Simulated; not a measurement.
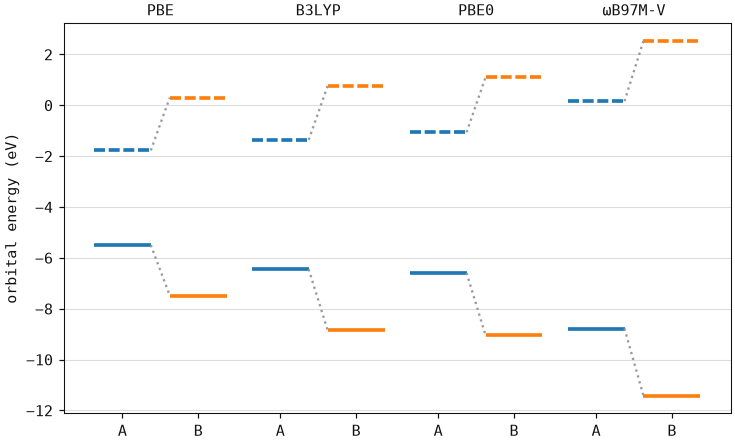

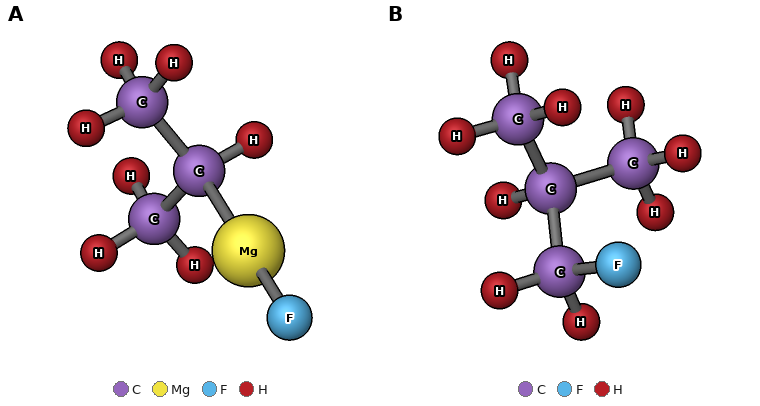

One change: A, C₃H₇FMg (SMILES C[CH](C)[Mg][F]), becomes B, C₄H₉F (SMILES CC(C)CF). MgF (bound through Mg) on C is replaced by CH₂F (bound through C). HOMO (solid) and LUMO (dashed) computed in def2-TZVPP at PBE0-D4/def2-TZVP geometries, both minima by their frequencies, gas phase. Empty levels above zero depend strongly on the basis.

Question: What does the change do to HOMO and LUMO?

Answer: PBE: the HOMO falls by 1.98 eV, the LUMO rises by 2.08 eV, and the separation goes from 3.72 to 7.78 eV. B3LYP: the HOMO falls by 2.40 eV, the LUMO rises by 2.12 eV, and the separation goes from 5.09 to 9.61 eV. PBE0: the HOMO falls by 2.46 eV, the LUMO rises by 2.17 eV, and the separation goes from 5.53 to 10.16 eV. ωB97M-V: the HOMO falls by 2.64 eV, the LUMO rises by 2.38 eV, and the separation goes from 8.94 to 13.96 eV.

Question: Do the functionals agree on the effect?

Answer: They agree on the direction for both levels; the HOMO shift lies between −2.64 and −1.98 eV and the LUMO shift between 2.08 and 2.38 eV, while the separations themselves differ by up to 6.2 eV between functionals.

Caveats: one conformer of each flexible molecule.
